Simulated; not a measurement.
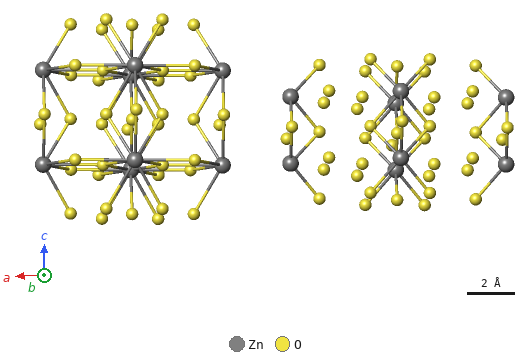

Two geometries of crystalline ZnO$_{5}$ (a generated structure, set up in P-62m) (coarse preliminary run), drawn at one scale. One is the start of a relaxation, the other its converged end. A ball-and-stick model of the atoms within 5.0 Å of the atom that moves most (axes of the cell of the calculation), seen from a free direction.

Theory: DFT PBE, scalar-relativistic, plane waves, PAW. Set-up: plane-wave cutoff 420 eV; k-point mesh 6 × 6 × 4; occupations gaussian; smearing width 0.1 eV; collinear spin; cell and atoms relaxed; force threshold 0.04 eV/Å; at most 70 steps.

Which of the two is the end point?

Answer. The right one is the relaxed one. The largest moves relative to the cell, 0.20 Å, are those of O atoms. Zn stays in place. Cell: a = b 4.437 → 5.332 Å (+20.2 %), c 4.069 → 2.874 Å (−29.4 %). Volume +2.0 %. Among the contacts that change: O–Zn 2.562 → 3.078 Å, O–Zn 2.463 → 2.053 Å. The space group stays P-62m (No. 189). After 12 accepted moves (15 points after the start) the energy has fallen by 159 meV per atom. Largest force component: 0.28 eV/Å at the start, 0.023 eV/Å at the end. The pressure goes from −9.33 to 0.09 GPa. The SCF was repeated 3 times at an unchanged geometry on a basis and grid sized afresh for the cell, which shifted the energy by 16.0 meV per atom at most.

Limits of the set-up: the k-point mesh may be coarse for a cell with partly filled bands; without a dispersion correction the spacing of layers or molecules that only dispersion holds together is unreliable.

The PBE cell relaxation behind this (6 atoms in its input) took 5.7 min of wall time on one thread of Arm Neoverse N1, with a peak memory of 0.39 GiB. Command: `dft run input.yaml --threads 1 --pin off --max-ram 2560MiB --backend cpu --events-out ev --progress --plain --runs-dir out`. The host was shared, and the program was a development build.
